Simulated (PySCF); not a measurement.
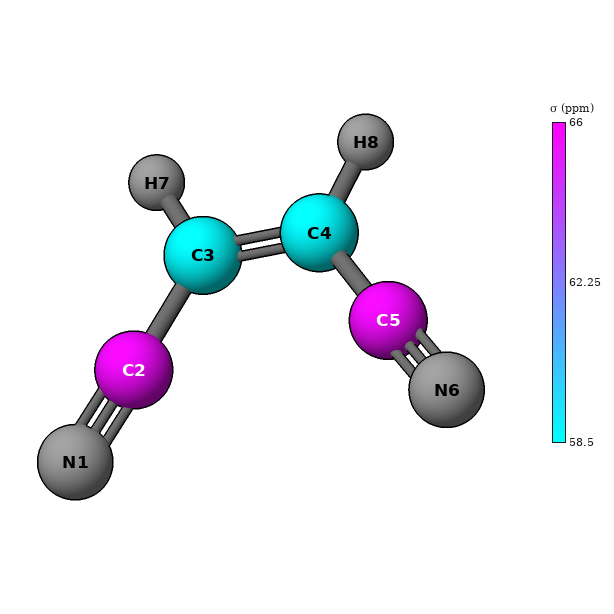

Atoms are coloured by their isotropic NMR shieldings (C only, the others grey). Computed geometry: PBE0-D3(BJ)/def2-SVP optimisation. No frequency run is at hand to confirm it as a minimum. Method: GIAO PBE0/pcSseg-1 NMR shielding, non-relativistic, gas phase (PySCF 2.14.0).

Give the isotropic NMR shieldings of the C atoms atom by atom.

| atom | σ (ppm) |
| --- | --- |
| C2 | 65.7 |
| C3 | 58.6 |
| C4 | 58.6 |
| C5 | 65.6 |

The PBE0/pcSseg-1 NMR shielding run behind this (8 atoms in its input) took 7.2 s of wall time on one thread of Intel Xeon at 2.3 GHz, with a peak memory of 0.56 GiB. The host was shared with other jobs.
